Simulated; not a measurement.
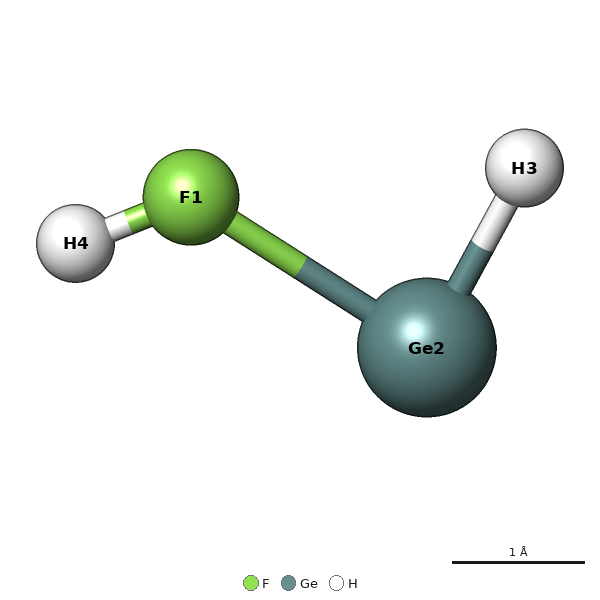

Numbered structure. State: charge +1, singlet. Computed geometry: PBE-D4/def2-SVP optimisation. No frequency run is at hand to confirm it as a minimum.

Which atoms are bonded, and how long are the bonds?

```
  bond  length (Å)
F1–Ge2       2.147
 F1–H4       0.954
Ge2–H3       1.604
```

The run behind this (4 atoms in its input) took 5.5 s (wall time) on 2 threads of Arm Neoverse V1. The host was shared with other jobs. The program was a development build.
